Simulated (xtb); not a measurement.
Geometry relaxation, with input and output: C₄CoFO₄ (part 1 of 2)

The run: geometry relaxation of C₄CoFO₄ (CoF(CO)4). Method and program: GFN2-xTB (xtb 6.7.1).

The geometry comes from this level: GFN2-xTB.

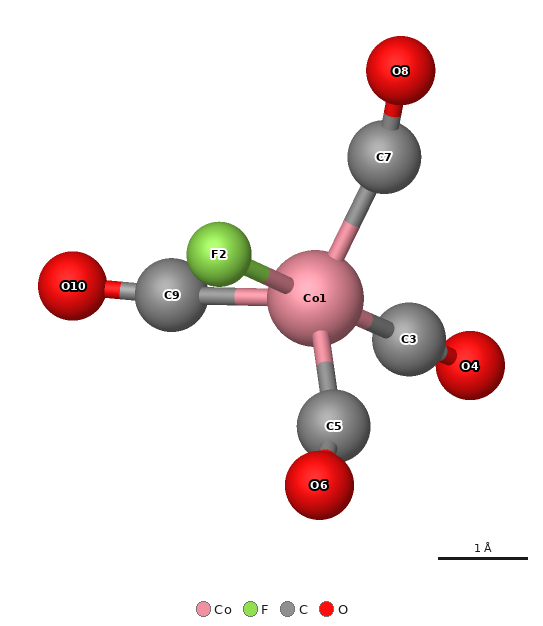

The structure as given in the input (ball-and-stick view, seen at a tilt; atoms are numbered from 1 in the order of the input). Sticks mark near contacts. Bond lengths as drawn: Co–F 1.82 Å, C–Co 1.75 to 1.85 Å and C–O 1.13 to 1.14 Å.

### Input file (struc.xyz)
```
10

Co    -0.00893000     0.01906000    -0.08852000
F     -0.01115000     0.02519000     1.72984000
C     -0.01695000     0.03124000    -1.83702000
O     -0.02645000     0.04518000    -2.97457000
C      1.80598000    -0.03538000     0.24075000
O      2.76967000    -0.08942000     0.83198000
C     -0.91752000     1.58563000     0.22488000
O     -1.41645000     2.43376000     0.78529000
C     -0.87436000    -1.57711000     0.24550000
O     -1.30384000    -2.43817000     0.84187000
```

### File detailed.inp
```
$chrg 0
$spin 0
$end
```

Command:
```bash
xtb struc.xyz -o vtight --input detailed.inp --gfn 2 > run.log 2> xtb.err
```

### Output
```
* xtb version 6.7.1
   ID    Z sym.   atoms
    1   27 Co     1
    2    9 F      2
    3    6 C      3, 5, 7, 9
    4    8 O      4, 6, 8, 10

           -------------------------------------------------
          |                Calculation Setup                |
           -------------------------------------------------

          program call               : xtb struc.xyz -o vtight --input detailed.inp --gfn 2
          coordinate file            : struc.xyz
          omp threads                :                     1

           -------------------------------------------------
          |                 G F N 2 - x T B                 |
           -------------------------------------------------

      * Hamiltonian:
        H0-scaling (s, p, d)           1.850000    2.230000    2.230000
        zeta-weighting                 0.500000
      * Dispersion:
        s8                             2.700000
        a1                             0.520000
        a2                             5.000000
        s9                             5.000000
      * Repulsion:
        kExp                           1.500000    1.000000
        rExp                           1.000000
      * Coulomb:
        alpha                          2.000000
        third order                    shell-resolved
        anisotropic                    true
        a3                             3.000000
        a5                             4.000000
        cn-shift                       1.200000
        cn-exp                         4.000000
        max-rad                        5.000000

          ...................................................
          :                      SETUP                      :
          :.................................................:
          :  # basis functions                  46          :
          :  # atomic orbitals                  45          :
          :  # shells                           21          :
          :  # electrons                        56          :
          :  max. iterations                   250          :
          :  Hamiltonian                  GFN2-xTB          :
          :  restarted?                      false          :
          :  GBSA solvation                  false          :
          :  PC potential                    false          :
          :  electronic temp.          300.0000000     K    :
          :  accuracy                    1.0000000          :
          :  -> integral cutoff          0.2500000E+02      :
          :  -> integral neglect         0.1000000E-07      :
          :  -> SCF convergence          0.1000000E-05 Eh   :
          :  -> wf. convergence          0.1000000E-03 e    :
          :  Broyden damping             0.4000000          :
          :  net charge                          0          :
          :  unpaired electrons                  0          :
          ...................................................

 iter      E             dE          RMSdq      gap      omega  full diag
   1    -33.2056224 -0.332056E+02  0.111E+01    3.59       0.0  T
   2    -33.3334432 -0.127821E+00  0.581E+00    1.98       1.0  T
   3    -33.3973852 -0.639420E-01  0.432E+00    3.01       1.0  T
   4    -33.4489485 -0.515633E-01  0.132E+00    2.59       1.0  T
   5    -33.4499920 -0.104350E-02  0.394E-01    2.58       1.0  T
   6    -33.4509055 -0.913485E-03  0.169E-01    2.65       1.0  T
   7    -33.4509001  0.537092E-05  0.111E-01    2.61       1.0  T
   8    -33.4509822 -0.820715E-04  0.430E-02    2.62       1.0  T
   9    -33.4509890 -0.685420E-05  0.191E-02    2.63       1.7  T
  10    -33.4509908 -0.179825E-05  0.912E-03    2.63       3.5  T
  11    -33.4509912 -0.345755E-06  0.333E-03    2.63       9.5  T
  12    -33.4509912 -0.473678E-07  0.199E-03    2.63      15.9  T
  13    -33.4509912 -0.191357E-07  0.315E-04    2.63     100.4  T
  14    -33.4509912 -0.884263E-09  0.490E-05    2.63     645.0  T

   *** convergence criteria satisfied after 14 iterations ***

         #    Occupation            Energy/Eh            Energy/eV
      -------------------------------------------------------------
         1        2.0000           -0.8099150             -22.0389
       ...           ...                  ...                  ...
        22        2.0000           -0.4611217             -12.5478
        23        2.0000           -0.4537764             -12.3479
        24        2.0000           -0.4536886             -12.3455
        25        2.0000           -0.4197939             -11.4232
        26        2.0000           -0.4196175             -11.4184
        27        2.0000           -0.4044688             -11.0062
        28        2.0000           -0.4029725             -10.9654 (HOMO)
        29                         -0.3062174              -8.3326 (LUMO)
        30                         -0.2995295              -8.1506
        31                         -0.2982818              -8.1167
        32                         -0.2979629              -8.1080
        33                         -0.2895761              -7.8798
       ...                                ...                  ...
        45                          1.2397281              33.7347
      -------------------------------------------------------------
                  HL-Gap            0.0967552 Eh            2.6328 eV
             Fermi-level           -0.3545950 Eh           -9.6490 eV

 SCC (total)                   0 d,  0 h,  0 min,  0.016 sec
 SCC setup                      ...        0 min,  0.000 sec (  0.873%)
 Dispersion                     ...        0 min,  0.000 sec (  0.618%)
 classical contributions        ...        0 min,  0.000 sec (  0.166%)
 integral evaluation            ...        0 min,  0.002 sec ( 13.757%)
 iterations                     ...        0 min,  0.009 sec ( 54.831%)
 molecular gradient             ...        0 min,  0.005 sec ( 28.358%)
 printout                       ...        0 min,  0.000 sec (  1.277%)

         :::::::::::::::::::::::::::::::::::::::::::::::::::::
         ::                     SUMMARY                     ::
         :::::::::::::::::::::::::::::::::::::::::::::::::::::
         :: total energy             -33.135853676380 Eh    ::
         :: gradient norm              0.000731471922 Eh/a0 ::
         :: HOMO-LUMO gap              2.632841651938 eV    ::
         ::.................................................::
         :: SCC energy               -33.450959721315 Eh    ::
         :: -> isotropic ES            0.060578281089 Eh    ::
         :: -> anisotropic ES         -0.004652043741 Eh    ::
         :: -> anisotropic XC          0.005667830704 Eh    ::
         :: -> dispersion             -0.008588643116 Eh    ::
         :: repulsion energy           0.315106044936 Eh    ::
         :: add. restraining           0.000000000000 Eh    ::
         :: total charge              -0.000000000000 e     ::
         :::::::::::::::::::::::::::::::::::::::::::::::::::::

      -----------------------------------------------------------
     |                   =====================                   |
     |                        A N C O P T                        |
     |                   =====================                   |
     |               Approximate Normal Coordinate               |
     |                Rational Function Optimizer                |
      -----------------------------------------------------------
      -----------------------------------------------------------
     |                   =====================                   |
     |                        A N C O P T                        |
     |                   =====================                   |
     |               Approximate Normal Coordinate               |
     |                Rational Function Optimizer                |
      -----------------------------------------------------------

          ...................................................
          :                      SETUP                      :
          :.................................................:
          :   optimization level         verytight          :
          :   max. optcycles                   200          :
          :   ANC micro-cycles                  20          :
          :   degrees of freedom                24          :
          :.................................................:
          :   RF solver                   davidson          :
          :   write xtbopt.log                true          :
          :   linear?                        false          :
          :   energy convergence         0.1000000E-06 Eh   :
          :   grad. convergence          0.2000000E-03 Eh/α :
          :   maxmium RF displ.          1.0000000          :
          :   Hlow (freq-cutoff)         0.1000000E-01      :
          :   Hmax (freq-cutoff)         5.0000000          :
          :   S6 in model hess.         20.0000000          :
          ...................................................

generating ANC from exact Hessian ...
Using Lindh-Hessian (1995)
 Shifting diagonal of input Hessian by    1.0286408978359148E-002
 Lowest  eigenvalues of input Hessian
    0.010000    0.010099    0.000000    0.000000    0.000000    0.000000
    0.000000    0.000000    0.011115    0.011308    0.023682    0.027410
    0.032262    0.038190    0.039402    0.053612    0.068614    0.160546
 Highest eigenvalues
    0.838565    1.208069    2.408214    2.446546    2.460329    2.576742

........................................................................
.............................. CYCLE    1 ..............................
........................................................................

 iter      E             dE          RMSdq      gap      omega  full diag
   1    -33.4509912 -0.334510E+02  0.252E-05    2.63       0.0  T
   2    -33.4509912 -0.292744E-11  0.253E-05    2.63    1252.1  T
   3    -33.4509912 -0.194689E-11  0.141E-05    2.63    2247.1  T
     SCC iter.                  ...        0 min,  0.002 sec
     gradient                   ...        0 min,  0.004 sec
 * total energy  :   -33.1358537 Eh     change       -0.9116263E-11 Eh
   gradient norm :     0.0006063 Eh/α   predicted     0.0000000E+00 (-100.00%)
   displ. norm   :     0.0265632 α      lambda       -0.3976823E-05
   maximum displ.:     0.0250870 α      in ANC's #4, #3, #1, ...

........................................................................
.............................. CYCLE    2 ..............................
........................................................................

 iter      E             dE          RMSdq      gap      omega  full diag
   1    -33.4507895 -0.334508E+02  0.813E-02    2.63       0.0  T
   2    -33.4507896 -0.862992E-07  0.480E-02    2.63       1.0  T
   3    -33.4507896  0.481187E-07  0.275E-03    2.63      11.5  T
   4    -33.4507896 -0.565539E-07  0.130E-03    2.63      24.4  T
   5    -33.4507896 -0.127956E-07  0.451E-04    2.63      70.1  T
   6    -33.4507896  0.624993E-10  0.181E-04    2.63     174.5  T
     SCC iter.                  ...        0 min,  0.004 sec
     gradient                   ...        0 min,  0.004 sec
 * total energy  :   -33.1358510 Eh     change        0.2700564E-05 Eh
   gradient norm :     0.0006921 Eh/α   predicted    -0.1990063E-05 (-173.69%)
   displ. norm   :     0.0179122 α      lambda       -0.5280625E-05
   maximum displ.:     0.0169879 α      in ANC's #4, #3, #1, ...

........................................................................
.............................. CYCLE    3 ..............................
........................................................................

 iter      E             dE          RMSdq      gap      omega  full diag
   1    -33.4509154 -0.334509E+02  0.552E-02    2.63       0.0  T
   2    -33.4509154 -0.251115E-07  0.326E-02    2.63       1.0  T
   3    -33.4509153  0.946129E-07  0.368E-03    2.63       8.6  T
   4    -33.4509154 -0.110710E-06  0.521E-04    2.63      60.7  T
   5    -33.4509154 -0.549335E-09  0.283E-04    2.63     111.7  T
     SCC iter.                  ...        0 min,  0.004 sec
     gradient                   ...        0 min,  0.004 sec
 * total energy  :   -33.1358550 Eh     change       -0.3982346E-05 Eh
   gradient norm :     0.0002660 Eh/α   predicted    -0.2640760E-05 ( -33.69%)
   displ. norm   :     0.0036142 α      lambda       -0.2030505E-06
   maximum displ.:     0.0023447 α      in ANC's #3, #4, #9, ...

........................................................................
.............................. CYCLE    4 ..............................
........................................................................

 iter      E             dE          RMSdq      gap      omega  full diag
   1    -33.4508663 -0.334509E+02  0.859E-03    2.63       0.0  T
   2    -33.4508663 -0.246369E-08  0.499E-03    2.63       6.3  T
   3    -33.4508663  0.136815E-07  0.119E-03    2.63      26.7  T
   4    -33.4508663 -0.152522E-07  0.305E-04    2.63     103.8  T
   5    -33.4508663 -0.701519E-10  0.153E-04    2.63     207.2  T
     SCC iter.                  ...        0 min,  0.004 sec
     gradient                   ...        0 min,  0.004 sec
 * total energy  :   -33.1358548 Eh     change        0.1544814E-06 Eh
   gradient norm :     0.0003350 Eh/α   predicted    -0.1020618E-06 (-166.07%)
   displ. norm   :     0.0033011 α      lambda       -0.4310214E-06
   maximum displ.:     0.0022045 α      in ANC's #3, #7, #4, ...

........................................................................
.............................. CYCLE    5 ..............................
........................................................................

 iter      E             dE          RMSdq      gap      omega  full diag
   1    -33.4508316 -0.334508E+02  0.765E-03    2.63       0.0  T
   2    -33.4508317 -0.725075E-08  0.453E-03    2.63       7.0  T
   3    -33.4508316  0.253190E-07  0.163E-03    2.63      19.4  T
   4    -33.4508317 -0.282295E-07  0.272E-04    2.63     116.3  T
   5    -33.4508317 -0.620162E-10  0.182E-04    2.63     173.6  T
     SCC iter.                  ...        0 min,  0.003 sec
     gradient                   ...        0 min,  0.004 sec
 * total energy  :   -33.1358551 Eh     change       -0.3294146E-06 Eh
   gradient norm :     0.0003222 Eh/α   predicted    -0.2152923E-06 ( -34.64%)
   displ. norm   :     0.0024210 α      lambda       -0.1434227E-06
   maximum displ.:     0.0014657 α      in ANC's #8, #11, #6, ...

........................................................................
.............................. CYCLE    6 ..............................
........................................................................

 iter      E             dE          RMSdq      gap      omega  full diag
   1    -33.4508771 -0.334509E+02  0.566E-03    2.63       0.0  T
   2    -33.4508771 -0.713980E-08  0.326E-03    2.63       9.7  T
   3    -33.4508771  0.152880E-07  0.168E-03    2.63      18.8  T
   4    -33.4508771 -0.185890E-07  0.208E-04    2.63     152.3  T
   5    -33.4508771 -0.244206E-09  0.852E-05    2.63     371.0  T
     SCC iter.                  ...        0 min,  0.003 sec
     gradient                   ...        0 min,  0.003 sec
 * total energy  :   -33.1358552 Eh     change       -0.6354091E-07 Eh
   gradient norm :     0.0001900 Eh/α   predicted    -0.7192631E-07 (  13.20%)
   displ. norm   :     0.0019373 α      lambda       -0.7963495E-07
   maximum displ.:     0.0011069 α      in ANC's #5, #8, #6, ...

   *** GEOMETRY OPTIMIZATION CONVERGED AFTER 6 ITERATIONS ***
```

Time and hardware: the xtb run behind this (10 atoms in its input) took 0.14 s of wall time on one thread of Intel Xeon at 2.7 GHz. The host was shared, so the time is rough.
